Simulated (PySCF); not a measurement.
CH₇GeN: core-level calculation

System: CH₇GeN, SMILES [CH3][GeH2][NH2].
Method: delta-SCF UKS SCAN, pcX-2 on the ionised atom, pcseg-1 elsewhere, spin-free X2C (PySCF 2.14.0).

Figures and captions count atoms from 1; the log counts them from 0 in places.

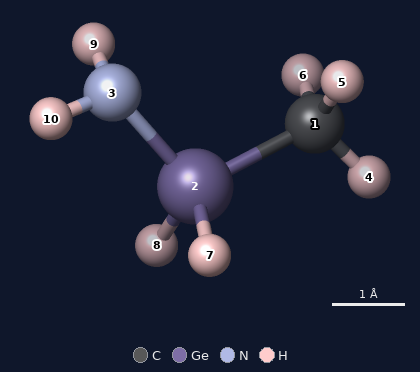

Figure 1. The structure (ball-and-stick view, seen at a tilt; atoms are numbered from 1 in the order of the input). Sticks mark near contacts. Bond lengths as drawn: C–Ge 1.95 Å, C–H 1.10 Å, Ge–H 1.54 to 1.55 Å, Ge–N 1.84 Å and H–N 1.02 Å.

Input file
```
{"job": {"kind": "xps"}, "charge": 0, "multiplicity": 1}
C     -1.313176    -0.179095     0.395468
Ge     0.383669     0.666046    -0.045257
N      1.712311    -0.579551     0.237585
H     -2.139462     0.542504     0.318516
H     -1.277569    -0.574028     1.420710
H     -1.518572    -1.012067    -0.293296
H      0.697409     1.840941     0.902852
H      0.326739     1.214821    -1.497530
H      1.655352    -1.391774    -0.372222
H      2.653446    -0.201281     0.161016
```

The first line tells a small driver script what to run in PySCF; the rest is the geometry in Å.

Run on 1 CPU thread, shared host.

Run as:
```bash
OMP_NUM_THREADS=1 python <driver script> task.json out
```

What the program printed
```
ground state, core basis on atom 0 (C), 121 functions
  cycle   1  E = -2190.94905201  |g| = 5.72e-01
  cycle   2  E = -2190.81898702  |g| = 9.07e-01
  cycle   3  E = -2191.02279601  |g| = 9.49e-02
  cycle   4  E = -2191.02500648  |g| = 4.46e-02
  cycle   5  E = -2191.02548212  |g| = 8.50e-03
  cycle   6  E = -2191.02550284  |g| = 1.92e-03
  cycle   7  E = -2191.02550198  |g| = 6.61e-04
  cycle   8  E = -2191.02550265  |g| = 1.34e-04
  E(ground) = -2191.16137414 Eh
hole in C 1s of atom 0
  cycle   1  E = -2179.78933436  |g| = 1.50e+00
  cycle   2  E = -2179.18281409  |g| = 1.76e+00
  cycle   3  E = -2180.31539224  |g| = 3.26e-01
  cycle   4  E = -2180.34442312  |g| = 1.81e-01
  cycle   5  E = -2180.35864992  |g| = 5.52e-02
  cycle   6  E = -2180.36001269  |g| = 6.92e-03
  cycle   7  E = -2180.36004100  |g| = 3.27e-03
  cycle   8  E = -2180.36004880  |g| = 1.01e-03
  cycle   9  E = -2180.36005059  |g| = 5.06e-04
  cycle  10  E = -2180.36005122  |g| = 8.19e-05
  E(ion) = -2180.49501777 Eh   <S^2> = 0.7684   hole on atom = 1.000   binding energy = 290.246 eV
ground state, core basis on atom 2 (N), 121 functions
  cycle   1  E = -2191.04038220  |g| = 7.41e-02
  cycle   2  E = -2191.04034095  |g| = 2.48e-02
  cycle   3  E = -2191.04022065  |g| = 3.42e-02
  cycle   4  E = -2191.04047747  |g| = 3.33e-03
  cycle   5  E = -2191.04048274  |g| = 9.37e-04
  cycle   6  E = -2191.04047878  |g| = 8.73e-05
  E(ground) = -2191.17483685 Eh
hole in N 1s of atom 2
  cycle   1  E = -2175.47588307  |g| = 1.86e+00
  cycle   2  E = -2174.90482152  |g| = 2.03e+00
  cycle   3  E = -2176.14004049  |g| = 3.50e-01
  cycle   4  E = -2176.17603303  |g| = 9.37e-02
  cycle   5  E = -2176.17978680  |g| = 4.38e-02
  cycle   6  E = -2176.18084473  |g| = 9.31e-03
  cycle   7  E = -2176.18089484  |g| = 2.41e-03
  cycle   8  E = -2176.18089792  |g| = 1.00e-03
  cycle   9  E = -2176.18089796  |g| = 3.06e-04
  E(ion) = -2176.31496132 Eh   <S^2> = 0.7658   hole on atom = 1.000   binding energy = 404.358 eV
```

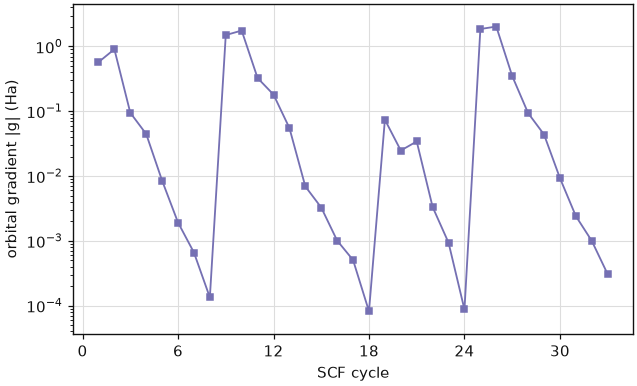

Figure 2. Convergence of the self-consistent field: orbital gradient |g| against the SCF cycle. All cycles printed in the log are drawn one after another.

Summary

- outcome: converged
- wall time: 8.1 s
- peak memory: 0.4 GiB

Hardware used: one thread of Arm Neoverse V2. The machine was shared with other jobs.
